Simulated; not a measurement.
Geometry relaxation, with input and output: C4H13AlSi (part 2 of 3)

The same run, continued: C4H13AlSi, SMILES C[CH2][Al]([CH3])[SiH2]C; RKS B3LYP/6-31G. It belongs to a series of runs on one base structure; here: end point B relaxed.

Geometry of the input (Å):
```
C  -0.0137  0.2758  -2.3262
C  1.1091  0.1493  -1.3861
Al 0.5210  -0.7191  0.3112
C  0.7536  0.3235  2.0351
Si -0.5715  -2.7766  0.2956
C  -0.7419  -3.4148  -1.4655
H  0.3165  0.7935  -3.2760
H  -0.4693  -0.6505  -2.5864
H  -0.8328  0.9907  -1.8429
H  1.5529  1.1464  -1.1273
H  1.8794  -0.4806  -1.8425
H  0.3524  -0.3465  2.8788
H  0.2795  1.1888  1.9873
H  1.8604  0.3854  2.2029
H  -1.9269  -2.6265  0.8881
H  0.1425  -3.7563  1.0868
H  -1.2523  -2.6394  -2.1022
H  0.2595  -3.6407  -1.8614
H  -1.3366  -4.3416  -1.4479
```

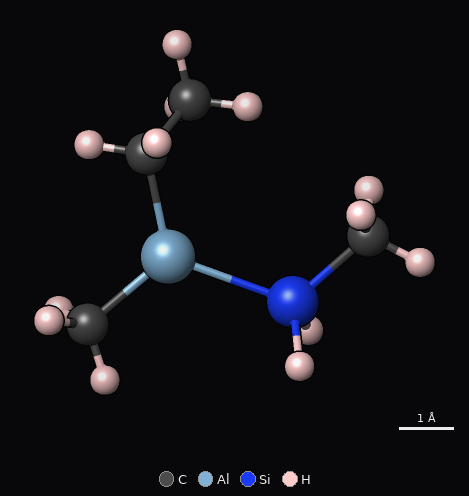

The geometry at step 11 of the log (ball-and-stick view, seen on its broad side).

**Trajectory as extended XYZ, continued**
```
19
Properties=species:S:1:pos:R:3:forces:R:3 step=4 energy=-18833.62710
C    -0.0147    0.4460   -2.3716    0.0020  -0.1058  -0.0713
C     1.1286    0.2227   -1.3512    0.0434   0.0128   0.0606
Al    0.5400   -0.6257    0.3671   -0.0505  -0.0400  -0.1023
C     0.8138    0.3137    2.0982   -0.0288   0.0735  -0.0142
Si   -0.6038   -2.8402    0.2649    0.0075   0.0272   0.0673
C    -0.8070   -3.6126   -1.4980    0.0094  -0.0217  -0.0348
H     0.3498    0.9126   -3.2971    0.0144   0.0058   0.0128
H    -0.4940   -0.5008   -2.6579    0.0293   0.0445   0.0316
H    -0.7976    1.0999   -1.9720   -0.0573   0.0576   0.0296
H     1.6195    1.1798   -1.1223    0.0043   0.0264  -0.0186
H     1.9041   -0.4107   -1.8127   -0.0091  -0.0006   0.0097
H     0.3641   -0.2108    2.9478    0.0077  -0.0101   0.0107
H     0.3847    1.3278    2.0581    0.0146  -0.0712  -0.0115
H     1.8866    0.4384    2.3039    0.0197  -0.0160   0.0093
H    -1.9838   -2.7332    0.8864    0.0150  -0.0221   0.0021
H     0.1304   -3.8477    1.1310   -0.0299   0.0120  -0.0114
H    -1.3874   -2.9484   -2.1476    0.0016  -0.0103   0.0106
H     0.1720   -3.7724   -1.9632   -0.0141  -0.0019   0.0021
H    -1.3235   -4.5778   -1.4427    0.0208   0.0400   0.0179
19
Properties=species:S:1:pos:R:3:forces:R:3 step=5 energy=-18833.62928
C    -0.0004    0.4586   -2.3907   -0.0044  -0.0210  -0.0477
C     1.1214    0.2354   -1.3449   -0.0298   0.0195  -0.0191
Al    0.5065   -0.6113    0.3592   -0.0090  -0.0835  -0.0522
C     0.8260    0.2951    2.0957   -0.0031  -0.0076  -0.0580
Si   -0.6393   -2.8242    0.2713    0.0086   0.0249   0.0137
C    -0.8077   -3.6200   -1.4852   -0.0054   0.0055  -0.0043
H     0.3890    0.9218   -3.3079   -0.0057   0.0054   0.0109
H    -0.4775   -0.4854   -2.6864    0.0260   0.0117   0.0342
H    -0.7916    1.1178   -2.0105    0.0035   0.0167   0.0070
H     1.6142    1.1914   -1.1154   -0.0015   0.0149   0.0019
H     1.9001   -0.4055   -1.7895    0.0179  -0.0074  -0.0003
H     0.4894   -0.2941    2.9518   -0.0267  -0.0425   0.0866
H     0.3070    1.2620    2.1234   -0.0387   0.0606   0.0068
H     1.8946    0.5088    2.2255    0.0679   0.0077   0.0118
H    -2.0251   -2.7384    0.8799    0.0002   0.0009  -0.0016
H     0.0966   -3.8153    1.1515   -0.0007  -0.0008   0.0116
H    -1.4029   -2.9806   -2.1457   -0.0053  -0.0056   0.0017
H     0.1777   -3.7576   -1.9424    0.0061  -0.0052  -0.0030
H    -1.2961   -4.5978   -1.4181    0.0000   0.0060   0.0001
19
Properties=species:S:1:pos:R:3:forces:R:3 step=6 energy=-18833.63081
C     0.0035    0.4665   -2.3973   -0.0083   0.0006   0.0010
C     1.1227    0.2506   -1.3481    0.0038   0.0053   0.0060
Al    0.5151   -0.6193    0.3497   -0.0129  -0.0073  -0.0346
C     0.8251    0.2835    2.0919    0.0062   0.0032   0.0124
Si   -0.6354   -2.8251    0.2727    0.0045  -0.0045  -0.0221
C    -0.8125   -3.6315   -1.4791    0.0014  -0.0018  -0.0010
H     0.3948    0.9215   -3.3172   -0.0029  -0.0109  -0.0111
H    -0.4744   -0.4804   -2.6787    0.0047   0.0071  -0.0118
H    -0.7855    1.1332   -2.0243    0.0069  -0.0067   0.0129
H     1.5992    1.2122   -1.1070    0.0029   0.0067   0.0037
H     1.9150   -0.3740   -1.7940   -0.0042   0.0040   0.0073
H     0.4852   -0.3089    2.9482    0.0052   0.0031   0.0068
H     0.3032    1.2513    2.1212   -0.0004  -0.0010  -0.0027
H     1.8949    0.4985    2.2274    0.0008   0.0011   0.0091
H    -2.0204   -2.7253    0.8799   -0.0041   0.0031   0.0041
H     0.0943   -3.8133    1.1612   -0.0014  -0.0025   0.0067
H    -1.4093   -2.9955   -2.1416    0.0013  -0.0010   0.0079
H     0.1704   -3.7763   -1.9401   -0.0031   0.0002   0.0037
H    -1.3041   -4.6071   -1.4035   -0.0005   0.0013   0.0017
19
Properties=species:S:1:pos:R:3:forces:R:3 step=7 energy=-18833.63132
C     0.0056    0.4637   -2.4016   -0.0062  -0.0010   0.0029
C     1.1215    0.2635   -1.3457   -0.0048  -0.0031   0.0008
Al    0.5159   -0.6181    0.3469    0.0098   0.0077  -0.0070
C     0.8325    0.2779    2.0937   -0.0050  -0.0049  -0.0075
Si   -0.6376   -2.8219    0.2681   -0.0055  -0.0084  -0.0001
C    -0.8159   -3.6379   -1.4785    0.0005  -0.0023   0.0005
H     0.3941    0.9241   -3.3200    0.0007   0.0008  -0.0027
H    -0.4575   -0.4893   -2.6871    0.0059  -0.0002  -0.0018
H    -0.7944    1.1176   -2.0301    0.0008   0.0016   0.0001
H     1.5832    1.2313   -1.1000   -0.0035   0.0016   0.0012
H     1.9254   -0.3496   -1.7863    0.0033   0.0007   0.0030
H     0.4975   -0.3172    2.9500    0.0027  -0.0030   0.0059
H     0.3063    1.2433    2.1264   -0.0014   0.0051   0.0012
H     1.9015    0.4976    2.2270    0.0035  -0.0017   0.0014
H    -2.0241   -2.7115    0.8716    0.0006   0.0018  -0.0008
H     0.0830   -3.8088    1.1662   -0.0012   0.0039  -0.0009
H    -1.4107   -3.0037   -2.1442   -0.0003   0.0009   0.0018
H     0.1663   -3.7890   -1.9386    0.0006   0.0001   0.0015
H    -1.3110   -4.6111   -1.3966   -0.0005   0.0004   0.0005
19
Properties=species:S:1:pos:R:3:forces:R:3 step=8 energy=-18833.63118 accepted=F
C     0.0149    0.4602   -2.4185   -0.0100   0.0053   0.0082
C     1.1149    0.2908   -1.3396   -0.0148  -0.0152  -0.0431
Al    0.5083   -0.6112    0.3403    0.0282   0.0059   0.0420
C     0.8503    0.2597    2.0974   -0.0144   0.0146   0.0538
Si   -0.6551   -2.8094    0.2636   -0.0099  -0.0056   0.0088
C    -0.8232   -3.6497   -1.4720   -0.0105   0.0003   0.0034
H     0.4085    0.9312   -3.3298   -0.0057   0.0100   0.0159
H    -0.4169   -0.5045   -2.7158    0.0186   0.0098   0.0231
H    -0.8106    1.0911   -2.0602    0.0256  -0.0129  -0.0240
H     1.5456    1.2710   -1.0842   -0.0139  -0.0166  -0.0044
H     1.9453   -0.3002   -1.7635   -0.0110   0.0170   0.0079
H     0.5711   -0.3681    2.9552    0.0296   0.0761  -0.0931
H     0.2802    1.2020    2.1661    0.0677  -0.0842   0.0163
H     1.9158    0.5234    2.1962   -0.0914  -0.0092   0.0015
H    -2.0464   -2.6853    0.8546    0.0053   0.0023  -0.0060
H     0.0525   -3.7864    1.1829   -0.0002   0.0043  -0.0051
H    -1.4168   -3.0254   -2.1484    0.0045  -0.0054   0.0015
H     0.1607   -3.8064   -1.9262    0.0025   0.0007   0.0006
H    -1.3175   -4.6221   -1.3766    0.0001   0.0029  -0.0072
19
Properties=species:S:1:pos:R:3:forces:R:3 step=9 energy=-18833.63150
C     0.0094    0.4609   -2.4109    0.0019   0.0145   0.0182
C     1.1184    0.2829   -1.3440    0.0018  -0.0147   0.0001
Al    0.5196   -0.6178    0.3416    0.0069   0.0290   0.0158
C     0.8413    0.2663    2.0956   -0.0013  -0.0325  -0.0737
Si   -0.6416   -2.8168    0.2650   -0.0062  -0.0097   0.0036
C    -0.8212   -3.6467   -1.4747    0.0048   0.0012   0.0034
H     0.3972    0.9273   -3.3266    0.0016   0.0027   0.0019
H    -0.4327   -0.5007   -2.6988   -0.0055  -0.0134  -0.0078
H    -0.8057    1.1005   -2.0462    0.0061  -0.0083  -0.0087
H     1.5545    1.2603   -1.0892   -0.0008   0.0003  -0.0007
H     1.9425   -0.3094   -1.7770   -0.0090   0.0086   0.0037
H     0.5150   -0.3344    2.9488   -0.0213  -0.0488   0.0506
H     0.3105    1.2266    2.1371   -0.0312   0.0606   0.0000
H     1.9082    0.4910    2.2252    0.0553   0.0099   0.0021
H    -2.0297   -2.6917    0.8629    0.0055  -0.0003  -0.0019
H     0.0701   -3.7992    1.1755   -0.0048   0.0035  -0.0059
H    -1.4130   -3.0153   -2.1455   -0.0001   0.0032  -0.0025
H     0.1603   -3.8067   -1.9331   -0.0002   0.0016   0.0019
H    -1.3212   -4.6164   -1.3845   -0.0036  -0.0076   0.0000
19
Properties=species:S:1:pos:R:3:forces:R:3 step=10 energy=-18833.63206
C     0.0131    0.4548   -2.4215    0.0226  -0.0222   0.0145
C     1.1125    0.3011   -1.3402   -0.0371  -0.0010  -0.0058
Al    0.5164   -0.6124    0.3388    0.0160   0.0210   0.0341
C     0.8542    0.2555    2.0987   -0.0052  -0.0196  -0.0426
Si   -0.6512   -2.8087    0.2621   -0.0082  -0.0097   0.0119
C    -0.8249   -3.6520   -1.4714   -0.0058  -0.0031   0.0054
H     0.4018    0.9310   -3.3316    0.0034   0.0114  -0.0011
H    -0.4035   -0.5165   -2.7177    0.0076   0.0061   0.0098
H    -0.8204    1.0742   -2.0660   -0.0120   0.0063  -0.0058
H     1.5240    1.2878   -1.0796   -0.0049  -0.0039  -0.0031
H     1.9547   -0.2722   -1.7616    0.0126  -0.0067  -0.0094
H     0.5463   -0.3588    2.9511   -0.0058  -0.0161   0.0082
H     0.3115    1.2101    2.1572   -0.0043   0.0207   0.0065
H     1.9214    0.4915    2.2157    0.0114   0.0050  -0.0020
H    -2.0423   -2.6742    0.8518    0.0082  -0.0001  -0.0052
H     0.0505   -3.7877    1.1840   -0.0034   0.0072  -0.0068
H    -1.4126   -3.0244   -2.1492   -0.0004   0.0012  -0.0060
H     0.1579   -3.8181   -1.9246    0.0039   0.0008   0.0001
H    -1.3277   -4.6200   -1.3748    0.0013   0.0028  -0.0028
19
Properties=species:S:1:pos:R:3:forces:R:3 step=11 energy=-18833.63223
C     0.0182    0.4379   -2.4386    0.0013  -0.0411   0.0282
C     1.0997    0.3278   -1.3321   -0.0108   0.0195  -0.0412
Al    0.5130   -0.6046    0.3394    0.0160   0.0139   0.0303
C     0.8775    0.2402    2.1057   -0.0143  -0.0026   0.0164
Si   -0.6676   -2.7946    0.2569   -0.0084  -0.0014   0.0271
C    -0.8307   -3.6554   -1.4690   -0.0050  -0.0017   0.0019
H     0.4087    0.9312   -3.3393   -0.0104   0.0095   0.0123
H    -0.3519   -0.5508   -2.7466    0.0313   0.0668   0.0410
H    -0.8496    1.0223   -2.1002    0.0431  -0.0301  -0.0294
H     1.4680    1.3316   -1.0637   -0.0236  -0.0600  -0.0250
H     1.9751   -0.2131   -1.7347   -0.0386   0.0286   0.0132
H     0.6049   -0.3982    2.9558    0.0143   0.0396  -0.0534
H     0.3133    1.1826    2.1959    0.0385  -0.0477   0.0062
H     1.9434    0.4982    2.1992   -0.0446  -0.0024  -0.0024
H    -2.0640   -2.6430    0.8312    0.0124  -0.0040  -0.0080
H     0.0176   -3.7679    1.1977   -0.0085   0.0060  -0.0134
H    -1.4081   -3.0313   -2.1593    0.0041  -0.0042  -0.0001
H     0.1552   -3.8332   -1.9111   -0.0005   0.0017   0.0010
H    -1.3408   -4.6191   -1.3658    0.0038   0.0097  -0.0047
19
Properties=species:S:1:pos:R:3:forces:R:3 step=12 energy=-18833.63277
C     0.0162    0.4338   -2.4373   -0.0019  -0.0258   0.0237
C     1.0988    0.3221   -1.3334   -0.0061   0.0125  -0.0366
Al    0.5133   -0.6056    0.3411    0.0077   0.0108   0.0303
C     0.8759    0.2422    2.1048   -0.0051   0.0008   0.0019
Si   -0.6673   -2.7959    0.2630   -0.0061  -0.0135   0.0015
C    -0.8269   -3.6454   -1.4690   -0.0068  -0.0038  -0.0010
H     0.4053    0.9260   -3.3390   -0.0049   0.0037   0.0072
H    -0.3557   -0.5540   -2.7417    0.0170   0.0380   0.0183
H    -0.8496    1.0200   -2.0988    0.0265  -0.0193  -0.0177
H     1.4704    1.3249   -1.0690   -0.0134  -0.0374  -0.0085
H     1.9710   -0.2212   -1.7380   -0.0254   0.0180   0.0130
H     0.5969   -0.3920    2.9543    0.0066   0.0146  -0.0228
H     0.3183    1.1876    2.1919    0.0159  -0.0199   0.0029
H     1.9421    0.4945    2.2019   -0.0165  -0.0006  -0.0008
H    -2.0645   -2.6515    0.8359    0.0089   0.0043  -0.0039
H     0.0167   -3.7778    1.1951   -0.0012   0.0130  -0.0046
H    -1.4015   -3.0167   -2.1572    0.0021  -0.0021  -0.0008
H     0.1603   -3.8211   -1.9094    0.0001   0.0012   0.0015
H    -1.3379   -4.6094   -1.3739    0.0025   0.0056  -0.0038
19
Properties=species:S:1:pos:R:3:forces:R:3 step=13 energy=-18833.63309
C     0.0136    0.4197   -2.4369    0.0009   0.0034   0.0212
C     1.0916    0.3184   -1.3298    0.0041   0.0161  -0.0148
Al    0.5106   -0.6030    0.3497    0.0014  -0.0027  -0.0221
C     0.8816    0.2447    2.1096   -0.0005  -0.0038  -0.0102
Si   -0.6708   -2.7923    0.2604    0.0069   0.0093   0.0051
C    -0.8252   -3.6363   -1.4751    0.0008   0.0024   0.0017
H     0.4020    0.9134   -3.3380    0.0019  -0.0040  -0.0021
H    -0.3491   -0.5705   -2.7382   -0.0029  -0.0058  -0.0088
H    -0.8574    1.0002   -2.1049    0.0045  -0.0061  -0.0009
H     1.4572    1.3232   -1.0696    0.0024   0.0000   0.0007
H     1.9677   -0.2211   -1.7297   -0.0099   0.0036   0.0118
H     0.6035   -0.3880    2.9585   -0.0037  -0.0149   0.0185
H     0.3291    1.1912    2.2001   -0.0118   0.0151  -0.0018
H     1.9479    0.4935    2.2036    0.0177   0.0001  -0.0021
H    -2.0676   -2.6451    0.8317   -0.0012  -0.0091  -0.0008
H     0.0161   -3.7718    1.1921   -0.0101  -0.0052  -0.0015
H    -1.3942   -3.0039   -2.1646    0.0005   0.0006   0.0022
H     0.1640   -3.8127   -1.9108   -0.0011   0.0008   0.0024
H    -1.3390   -4.5991   -1.3868   -0.0001   0.0001   0.0017
19
Properties=species:S:1:pos:R:3:forces:R:3 step=14 energy=-18833.63366
C     0.0163    0.4032   -2.4467   -0.0069   0.0047   0.0206
C     1.0821    0.3349   -1.3252    0.0109   0.0075  -0.0199
Al    0.5087   -0.5984    0.3501   -0.0024  -0.0003  -0.0052
C     0.8963    0.2352    2.1129    0.0020  -0.0003  -0.0037
Si   -0.6809   -2.7835    0.2615    0.0006  -0.0013  -0.0043
C    -0.8268   -3.6296   -1.4737    0.0031   0.0011  -0.0018
H     0.4032    0.9059   -3.3436   -0.0017  -0.0062  -0.0039
H    -0.3148   -0.5980   -2.7504    0.0052   0.0147  -0.0013
H    -0.8757    0.9602   -2.1280    0.0239  -0.0184  -0.0038
H     1.4187    1.3501   -1.0632   -0.0073  -0.0187  -0.0040
H     1.9784   -0.1828   -1.7111   -0.0258   0.0160   0.0133
H     0.6346   -0.4076    2.9598   -0.0028  -0.0127   0.0123
H     0.3375    1.1764    2.2203   -0.0092   0.0115  -0.0023
H     1.9619    0.4916    2.1949    0.0155   0.0019  -0.0007
H    -2.0818   -2.6334    0.8222   -0.0017   0.0020  -0.0008
H    -0.0075   -3.7663    1.1991   -0.0008  -0.0006  -0.0007
H    -1.3872   -2.9954   -2.1686    0.0015  -0.0011   0.0036
H     0.1649   -3.8119   -1.9014   -0.0044   0.0004   0.0017
H    -1.3462   -4.5897   -1.3877    0.0003  -0.0003   0.0010
19
Properties=species:S:1:pos:R:3:forces:R:3 step=15 energy=-18833.63302 accepted=F
C     0.0235    0.3599   -2.4697   -0.0625  -0.0221   0.0456
C     1.0556    0.3722   -1.3119    0.0516   0.0182  -0.0602
Al    0.5005   -0.5854    0.3557    0.0040  -0.0050   0.0147
C     0.9337    0.2146    2.1241   -0.0020   0.0112   0.0331
Si   -0.7062   -2.7614    0.2605   -0.0052  -0.0127  -0.0119
C    -0.8314   -3.6138   -1.4735    0.0051   0.0058  -0.0142
H     0.4064    0.8842   -3.3562   -0.0164  -0.0148  -0.0006
H    -0.2286   -0.6668   -2.7789    0.0410   0.1429   0.0500
H    -0.9189    0.8573   -2.1848    0.1459  -0.0808  -0.0285
H     1.3202    1.4116   -1.0472   -0.0397  -0.1183  -0.0435
H     2.0003   -0.0911   -1.6618   -0.1268   0.0710   0.0354
H     0.7127   -0.4525    2.9660    0.0066   0.0206  -0.0339
H     0.3608    1.1435    2.2726    0.0205  -0.0270  -0.0040
H     1.9978    0.4885    2.1748   -0.0201   0.0006   0.0018
H    -2.1153   -2.5977    0.7965    0.0001   0.0080  -0.0013
H    -0.0602   -3.7499    1.2114    0.0047   0.0088   0.0018
H    -1.3721   -2.9759   -2.1810    0.0069  -0.0103   0.0104
H     0.1661   -3.8092   -1.8826   -0.0171   0.0009   0.0049
H    -1.3632   -4.5676   -1.3925    0.0034   0.0031   0.0004
19
Properties=species:S:1:pos:R:3:forces:R:3 step=16 energy=-18833.63422
C     0.0209    0.3829   -2.4583   -0.0201  -0.0075   0.0230
C     1.0683    0.3540   -1.3179    0.0162   0.0088  -0.0293
Al    0.5048   -0.5926    0.3531   -0.0008   0.0024   0.0017
C     0.9156    0.2252    2.1186    0.0014   0.0011   0.0144
Si   -0.6940   -2.7727    0.2599   -0.0018  -0.0054  -0.0028
C    -0.8298   -3.6238   -1.4737    0.0033   0.0032  -0.0034
H     0.4061    0.8960   -3.3500   -0.0042  -0.0045  -0.0006
H    -0.2710   -0.6304   -2.7651    0.0138   0.0392   0.0113
H    -0.8955    0.9097   -2.1561    0.0405  -0.0253  -0.0116
H     1.3684    1.3808   -1.0544   -0.0138  -0.0350  -0.0083
H     1.9886   -0.1355   -1.6857   -0.0345   0.0220   0.0149
H     0.6758   -0.4305    2.9633    0.0037   0.0079  -0.0117
H     0.3480    1.1595    2.2465    0.0070  -0.0104  -0.0020
H     1.9805    0.4919    2.1840   -0.0082   0.0000  -0.0001
H    -2.0991   -2.6146    0.8078    0.0001   0.0038  -0.0007
H    -0.0341   -3.7570    1.2055    0.0002   0.0020   0.0004
H    -1.3819   -2.9892   -2.1749    0.0016  -0.0027   0.0031
H     0.1644   -3.8119   -1.8929   -0.0050  -0.0002   0.0011
H    -1.3541   -4.5813   -1.3886    0.0005   0.0006   0.0008
19
Properties=species:S:1:pos:R:3:forces:R:3 step=17 energy=-18833.63441
C     0.0257    0.3591   -2.4697   -0.0373  -0.0161   0.0283
C     1.0533    0.3728   -1.3103    0.0300   0.0112  -0.0392
Al    0.5000   -0.5861    0.3569    0.0036  -0.0008   0.0069
C     0.9356    0.2151    2.1245    0.0002   0.0035   0.0255
Si   -0.7071   -2.7616    0.2586   -0.0035  -0.0029  -0.0026
C    -0.8330   -3.6150   -1.4747    0.0045   0.0031  -0.0045
H     0.4083    0.8832   -3.3562   -0.0092  -0.0060   0.0006
H    -0.2235   -0.6663   -2.7786    0.0244   0.0806   0.0296
H    -0.9161    0.8531   -2.1860    0.0819  -0.0443  -0.0189
H     1.3136    1.4114   -1.0456   -0.0230  -0.0667  -0.0230
H     1.9986   -0.0861   -1.6582   -0.0698   0.0406   0.0208
H     0.7168   -0.4524    2.9665    0.0062   0.0196  -0.0277
H     0.3614    1.1428    2.2731    0.0170  -0.0224  -0.0021
H     1.9994    0.4907    2.1735   -0.0215  -0.0010   0.0007
H    -2.1159   -2.5955    0.7947    0.0000   0.0038  -0.0014
H    -0.0602   -3.7473    1.2117    0.0012   0.0022  -0.0006
H    -1.3762   -2.9788   -2.1814    0.0027  -0.0044   0.0056
H     0.1639   -3.8086   -1.8853   -0.0081  -0.0002   0.0016
H    -1.3626   -4.5698   -1.3921    0.0008   0.0003   0.0003
```

The B3LYP/6-31G relaxation behind this (19 atoms in its input) needed 6.3 min of wall time on one thread of Arm Neoverse N1, with a peak memory of 0.24 GiB. Command: `dft run input.yaml --threads 1 --pin off --max-ram 2048MiB --backend cpu --events-out ev --progress --plain --runs-dir out`. The host was shared, so the time is rough. The program was a development build.
